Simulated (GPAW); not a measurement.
# free-standing triangular Re monolayer, spacing 2.74 A: a list in the functional, part 2 of 2

Two starts of free-standing triangular Re monolayer, spacing 2.74 A are run at each set of the functional. What moves?

GPAW 26.7.0; several functionals; plane waves with GPAW's PAW setups, scalar-relativistic.

So far, largest spin moment in the augmentation sphere (μB): step 3 (rung 1 (LDA), start antiferro q=(0,1/2,0) +-) 0.440; step 5 (rung 2 (PBE), start antiferro q=(0,1/2,0) +-) 1.04; step 6 (rung 3 (revPBE), start ferro +) 0.713; step 7 (rung 3 (revPBE), start antiferro q=(0,1/2,0) +-) 1.13; step 8 (rung 4 (RPBE), start ferro +) 0.737.

### Step 9. Set 4 (RPBE), start antiferro q=(0,1/2,0) +-

Level of this step: RPBE; plane waves with GPAW's PAW setups, scalar-relativistic (GPAW).

order2.py reads:

```python
import json
import numpy as np
from ase import Atoms
from ase.parallel import paropen, parprint
from gpaw import GPAW

atoms = Atoms(['Re', 'Re'],
    cell=[[2.74, 0.0, 0.0],
         [-2.74, 4.74582, 0.0],
         [0.0, 0.0, 14.0]],
    scaled_positions=[[0.0, 0.0, 0.5],
         [0.0, 0.5, 0.5]],
    pbc=True,
    magmoms=[1.0, -1.0])
atoms.calc = GPAW(mode={'name': 'pw', 'ecut': 600},
    xc='RPBE',
    kpts={'size': (12, 6, 1), 'gamma': True},
    occupations={'name': 'fermi-dirac', 'width': 0.1},
    convergence={'density': 1e-05, 'energy': 1e-05},
    maxiter=200,
    symmetry={'tolerance': 1e-4},
    txt='order2.txt')
e = atoms.get_potential_energy(force_consistent=True)
res = {'free_energy': e, 'energy_sigma0': atoms.get_potential_energy(), 'fermi_energy': atoms.calc.get_fermi_level()}
res['moments'] = atoms.get_magnetic_moments().tolist()
res['total'] = atoms.get_magnetic_moment()
parprint('site moments (muB):', np.round(res['moments'], 3))
parprint(f"total moment: {res['total']:.3f} muB")
parprint(f'free energy: {e:.6f} eV')
atoms.calc.write('order2.gpw')
with paropen('results.json', 'w') as f:
    json.dump(res, f)
```

Started as:

```console
OMP_NUM_THREADS=1 python3 order2.py > order2.log
```

Numbers of over 12 decimals in the logs are rounded to 6 here.

The program printed:

```text
site moments (muB): [ 1.15 -1.15]
total moment: -0.000 muB
free energy: -17.016440 eV

--- order2.txt ---
Input parameters:
  mode=PW(ecut=600),
  convergence={'density': 1e-05, 'energy': 1e-05},
  kpts=MonkhorstPack(size=(12, 6, 1), gamma=True),
  maxiter=200,
  occupations=Occupations(name='fermi-dirac', width=0.1),
  symmetry=Symmetry(tolerance=0.0001),
  xc=XC(name='RPBE')

Diagonalizing LCAO Hamiltonian
[...]
|          6 |        -8.667 |     1.000 |        -8.667 |     1.000 |
|          7 |        -6.609 |     1.000 |        -6.609 |     1.000 |
[...]
|         16 |         0.498 |     0.000 |         0.498 |     0.000 |
|         17 |         0.768 |     0.000 |         0.768 |     0.000 |
|         18 |         2.672 |     0.000 |         2.672 |     0.000 |
|         19 |         2.812 |     0.000 |         2.812 |     0.000 |

No gap
No difference between direct/indirect transitions


[key lines of the parts left out:]
Free energy:     -17.016440
Converged in 18 steps
dipole moment: (-9.419679, -16.315370, -0.000003)  # |e|*Ang
Fermi level: -1.802
```

The job ended after 65 s (1 MPI rank of AMD EPYC 9R45, shared host; peak memory 0.43 GiB).

This step gave:

```yaml
magnetization: 0 μB
final_state: antiferromagnetic
largest_moment: 1.150 μB
```

This start lies -89.8 meV a seeded atom from the first, a change of -4.7 meV since set 3; its largest moment is 1.15 μB.

### Step 10. Set 5 (TPSS), start ferro +

order1.py reads:

```python
import json
import numpy as np
from ase import Atoms
from ase.parallel import paropen, parprint
from gpaw import GPAW

atoms = Atoms(['Re'],
    cell=[[2.74, 0.0, 0.0],
         [-1.37, 2.37291, 0.0],
         [0.0, 0.0, 14.0]],
    scaled_positions=[[0.0, 0.0, 0.5]],
    pbc=True,
    magmoms=[1.0])
atoms.calc = GPAW(mode={'name': 'pw', 'ecut': 600},
    xc='TPSS',
    kpts={'size': (12, 12, 1), 'gamma': True},
    occupations={'name': 'fermi-dirac', 'width': 0.1},
    convergence={'density': 1e-05, 'energy': 1e-05},
    maxiter=200,
    eigensolver='davidson',
    symmetry={'tolerance': 1e-4},
    txt='order1.txt')
e = atoms.get_potential_energy(force_consistent=True)
res = {'free_energy': e, 'energy_sigma0': atoms.get_potential_energy(), 'fermi_energy': atoms.calc.get_fermi_level()}
res['moments'] = atoms.get_magnetic_moments().tolist()
res['total'] = atoms.get_magnetic_moment()
parprint('site moments (muB):', np.round(res['moments'], 3))
parprint(f"total moment: {res['total']:.3f} muB")
parprint(f'free energy: {e:.6f} eV')
atoms.calc.write('order1.gpw')
with paropen('results.json', 'w') as f:
    json.dump(res, f)
```

Started as:

```console
OMP_NUM_THREADS=1 python3 order1.py > order1.log
```

The program printed:

```text
gpaw.KohnShamConvergenceError

--- order1.txt ---
Input parameters:
  mode=PW(ecut=600),
  convergence={'density': 1e-05, 'energy': 1e-05},
  eigensolver=Davidson(niter=2),
  kpts=MonkhorstPack(size=(12, 12, 1), gamma=True),
  maxiter=200,
  occupations=Occupations(name='fermi-dirac', width=0.1),
  symmetry=Symmetry(tolerance=0.0001),
  xc=XC(name='TPSS')

Diagonalizing LCAO Hamiltonian
Converting LCAO to pw mode

       Re

Atoms  # Å, Bohr magnetons
|   | symbol |        x |        y |        z |    initial magnetic moments |
[...]
|iter:   2|       2s |    1.425661 | +4.20 | -0.90 |  +0.9648|
|iter:   3|       3s |    1.366526 | +3.73 | -1.04 |  +0.9297|
|iter:   4|       5s |    1.203963 | +3.25 | -1.07 |  +0.2281|
|iter:   5|       6s |    1.269221 | +2.85 | -1.34 |  +0.5157|
|iter:   6|       8s |    1.239079 | +3.43 | -1.75 |  +0.4102|
[...]
[... 180 iterations left out ...]
[...]
|iter: 197|     291s |    0.803355 | +3.22 | -2.94 |  -0.0510|
|iter: 198|     292s |    0.804992 | +3.24 | -3.32 |  -0.0469|
|iter: 199|     294s |    0.801742 | +2.47 | -3.28 |  -0.0458|
|iter: 200|     295s |    0.800133 | +2.57 | -3.31 |  -0.0475|
```

Elapsed: 5 min, on 1 MPI rank; peak memory 0.33 GiB.

The run stopped without converging, so none of its numbers is a property of the system.

A smaller mixing step or another start is the usual next try.

### Step 11. Set 5 (TPSS), start antiferro q=(0,1/2,0) +-

order2.py is the script of step 9 with these lines changed:

```diff
@@ -15,3 +15,3 @@
 atoms.calc = GPAW(mode={'name': 'pw', 'ecut': 600},
-    xc='RPBE',
+    xc='TPSS',
     kpts={'size': (12, 6, 1), 'gamma': True},
@@ -20,2 +20,3 @@
     maxiter=200,
+    eigensolver='davidson',
     symmetry={'tolerance': 1e-4},
```

Started as:

```console
OMP_NUM_THREADS=1 python3 order2.py > order2.log
```

The program printed:

```text
gpaw.KohnShamConvergenceError

--- order2.txt ---
Input parameters:
  mode=PW(ecut=600),
  convergence={'density': 1e-05, 'energy': 1e-05},
  eigensolver=Davidson(niter=2),
  kpts=MonkhorstPack(size=(12, 6, 1), gamma=True),
  maxiter=200,
  occupations=Occupations(name='fermi-dirac', width=0.1),
  symmetry=Symmetry(tolerance=0.0001),
  xc=XC(name='TPSS')

Diagonalizing LCAO Hamiltonian
Converting LCAO to pw mode

         Re
          Re

Atoms  # Å, Bohr magnetons
|   | symbol |         x |        y |        z |    initial magnetic moments |
[...]
|iter:   5|      31s |    1.326879 | +0.69 | -1.14 |  +0.0087|
|iter:   6|      39s |    1.235397 | +0.53 | -1.50 |  +0.0123|
[...]
[... 180 iterations left out ...]
[...]
|iter: 194|    1515s |    0.816411c| -4.66 | -5.14c|  +0.0000|
|iter: 195|    1523s | -120.386565 | +3.26 | -5.26c|  +0.0000|
|iter: 196|    1531s | -214.138878 | +3.70 | -1.00 |  +0.0000|
|iter: 197|    1539s |    0.861836 | -0.61 | -1.05 |  +0.0000|
|iter: 198|    1547s |    0.816520 | -0.52 | -2.84 |  +0.0000|
|iter: 199|    1555s |    0.816446 | -2.01 | -3.84 |  +0.0000|
|iter: 200|    1563s |    0.816436c| -2.50 | -4.20 |  +0.0000|
```

Elapsed: 26 min, on 1 MPI rank; peak memory 0.57 GiB.

No converged result was reached; the numbers in the log don't describe the system.

The energy still jumps by eV from cycle to cycle: the cycles are not settling, and other mixing or another start is needed.

### Step 12. Side by side

List, by row:

| set | functional | state from the first start | state from the second start | second less first (meV a seeded atom) | moment, first (μB) | moment, second (μB) | CPU time (s) |
| --- | --- | --- | --- | --- | --- | --- | --- |
| 1 | LDA | non-magnetic | antiferromagnetic | -0.3683 | 0 | 0.4399 | 81.12 |
| 2 | PBE | ferromagnetic | antiferromagnetic | -68.34 | 0.6266 | 1.043 | 73.27 |
| 3 | revPBE | ferromagnetic | antiferromagnetic | -85.09 | 0.7127 | 1.13 | 75.92 |
| 4 | RPBE | ferromagnetic | antiferromagnetic | -89.77 | 0.7369 | 1.15 | 77.15 |

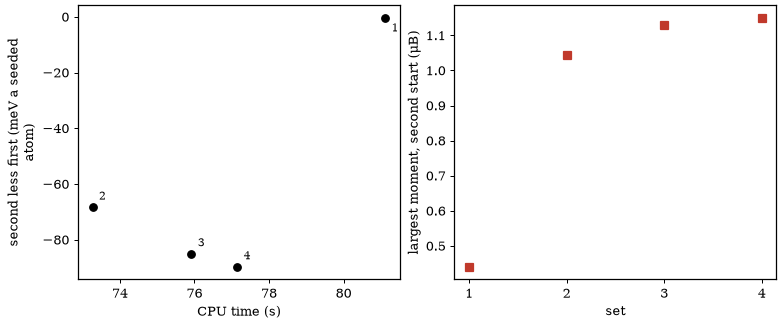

Result against cost, sets numbered as in the table, and the moment by set.

### Step 13. Summary of results

| Property | Result |
| --- | --- |
| range of the moment in the table, second start | 0.440 to 1.15 μB |
| range of CPU time | 73 s to 81 s |
| range of the energy difference | -89.8 to -0.368 meV a seeded atom |

For the second start the functionals give moments from 0.440 to 1.15 μB and energy differences from -89.8 to -0.368 meV a seeded atom, a spread that no finer setting would remove; all use the same cell, so differences in their own lattice constants don't enter. The other start's moment moves more, from 0 to 0.737 μB. Set 5 gave no pair of finished runs and is missing from the table. Not all sets end in the same states, so some differences compare unlike states.

[Logs and program files are shortened in this print: banners, set-up blocks, solver, clock and traceback lines can be left out without a mark of their own.]

[Logs are printed without paths, hosts, clocks, repeated set-up lines and the standing remarks that a program may print on its own settings, such as how far it seeks lower states.]

[Hosts, paths, dates, database ids (printed as entryN), source tags and the programs' standing remarks are cut or masked in the printed files.]

[Where a cell is said to come from a database of computed structures, the database is the Materials Project.]
